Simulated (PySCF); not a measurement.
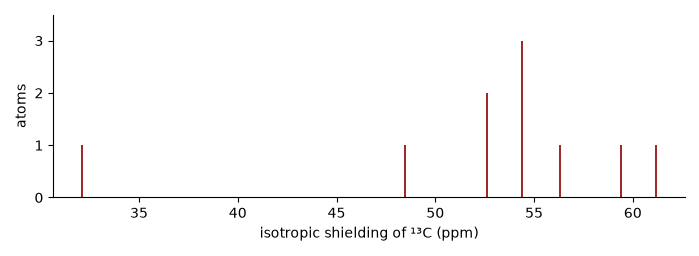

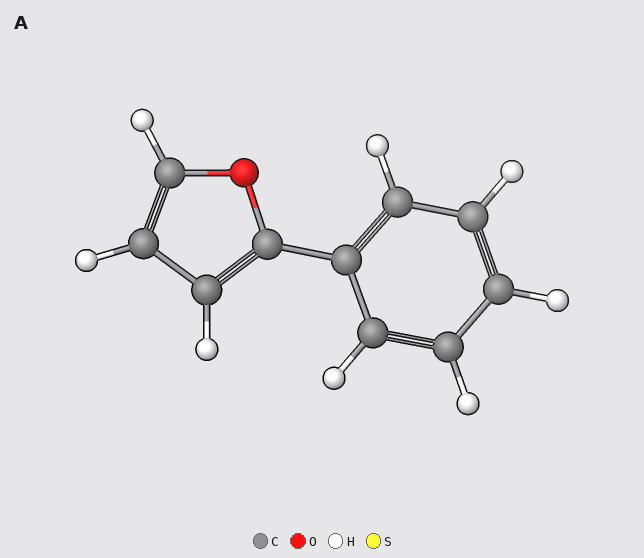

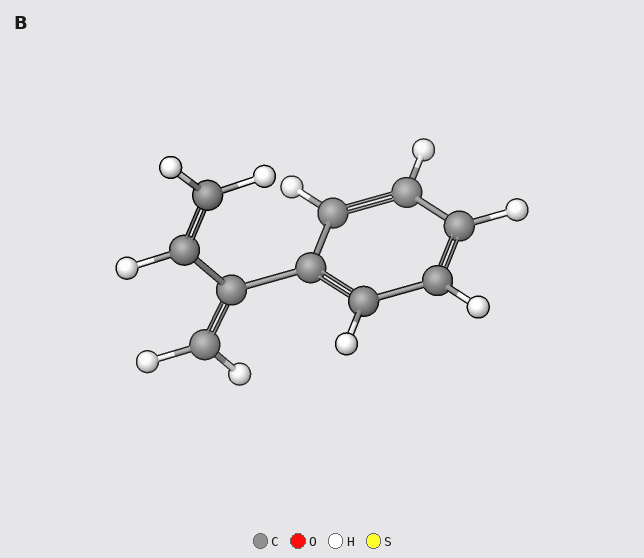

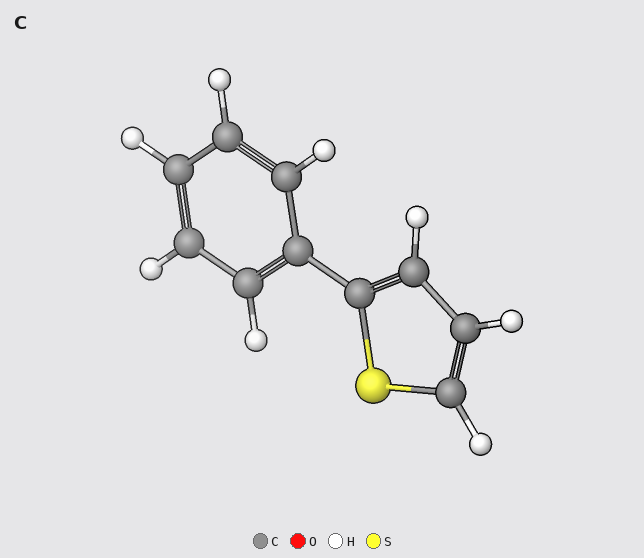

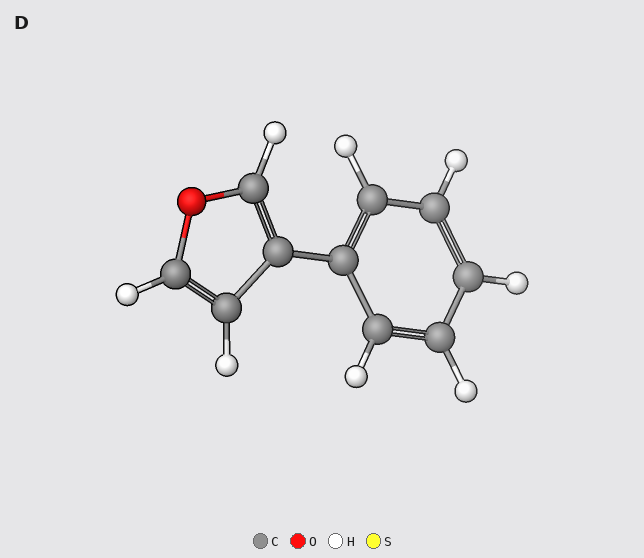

The sticks are computed shieldings of one of the molecules, for one fixed geometry (GFN2-xTB) with near-equal lines merged to their mean. Low shielding means a high chemical shift. Method: GIAO PBE0/pcSseg-1 NMR shielding, non-relativistic, gas phase (PySCF 2.14.0).

> Match the spectrum to a structure.

C, `c1ccc(-c2cccs2)cc1`. Its 10 C atoms give lines at 32.1, 48.5, 52.6 (2 atoms), 54.4 (3 atoms), 56.3, 59.4, 61.2 ppm.

Timing: 4 timed runs behind this (PBE0/pcSseg-1 NMR shielding; inputs of 19 to 20 atoms) needed 46 to 54 s of wall time each, on one thread (processor not recorded).
